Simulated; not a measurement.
# How the atoms of WO₂ vibrate

A single layer of WO₂ with a hexagonal cell, 2.4 Å from its lowest to its highest nuclei, with a = 2.855 Å in the plane. The arrows show how the atoms move in two of the vibrations at the zone centre; half a period later all arrows turn round. Modes computed with LDA by linear response (a plane-wave cutoff of 420 eV and 18 × 18 × 1 k-points).

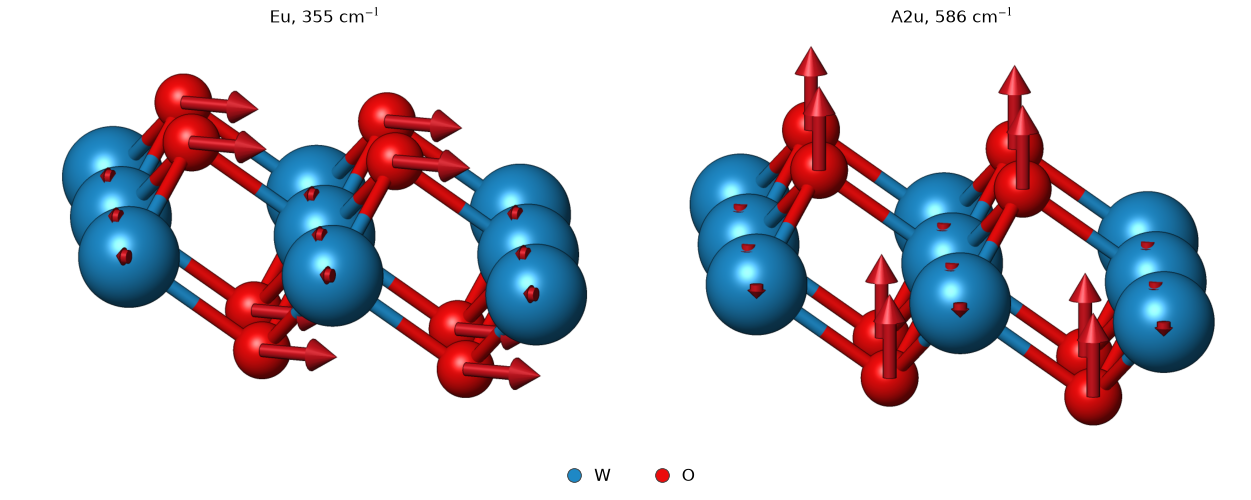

The Eu mode at 355 cm⁻¹ is twofold, so the motion can also point elsewhere; in it O has 85 % of the kinetic energy. The A2u mode at 586 cm⁻¹: O has 85 % of the kinetic energy.

Run time: 20 s on 4 threads of AMD EPYC 9R45 (Zen 5), shared host (DFPT phonons, LDA, WO2, 3 atoms, k-mesh 18×18×1, cutoff 420 eV).
